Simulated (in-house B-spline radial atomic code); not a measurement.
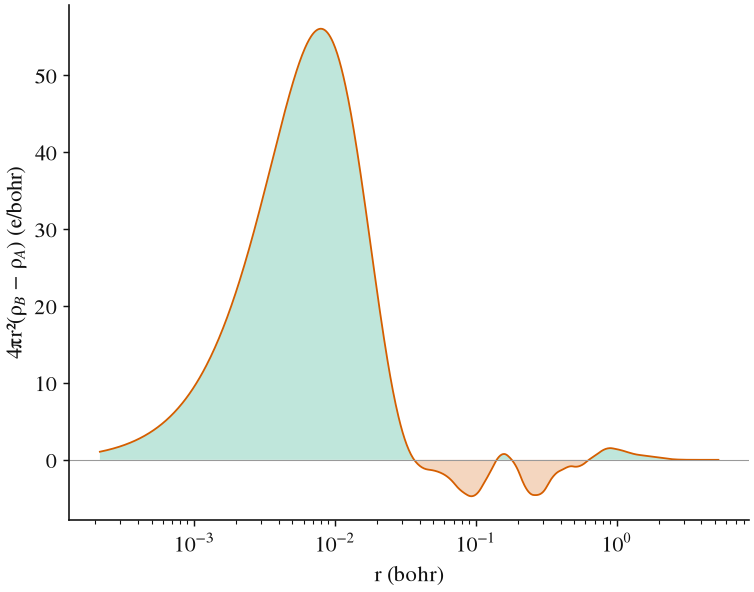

Two charge states of neptunium were computed: Np¹¹⁺ in 1s1 2s2 2p6 3s2 3p6 3d10 4s2 4p6 4d10 4f14 5s2 5p6 5d10 6s2 6p3 (open shells shared over both j by 2j + 1); Np¹⁰⁺ in [Kr] 4d9 4f14 5s2 5p6 5d10 5f1 6s2 6p3 (4d3/2: 4, 4d5/2: 5, 5f5/2: 0.4286, 5f7/2: 0.5714, 6p1/2: 1, 6p3/2: 2). Method: Dirac-Hartree-Fock, average of configuration, Fermi nucleus, basis-set limit; computed with an in-house B-spline radial code.

The plot shows the radial density of run B less that of run A; on the logarithmic r axis, areas aren't charges.

Q: Which run is A and which is B? Where does the charge move?

Answer: A is Np¹¹⁺ in 1s1 2s2 2p6 3s2 3p6 3d10 4s2 4p6 4d10 4f14 5s2 5p6 5d10 6s2 6p3 (open shells shared over both j by 2j + 1); B is Np¹⁰⁺ in [Kr] 4d9 4f14 5s2 5p6 5d10 5f1 6s2 6p3 (4d3/2: 4, 4d5/2: 5, 5f5/2: 0.4286, 5f7/2: 0.5714, 6p1/2: 1, 6p3/2: 2). B holds 2.1 electrons more than A where the difference is positive (most at r = 0.0079 bohr) and 1.1 electrons fewer where it is negative (most at r = 0.093 bohr), a net change of +1. The energy of B less that of A is −118.8 keV.

Of two timed runs behind this, the shorter took 1.4 s of wall time and the longer 1.7 s, on one thread (processor not recorded).
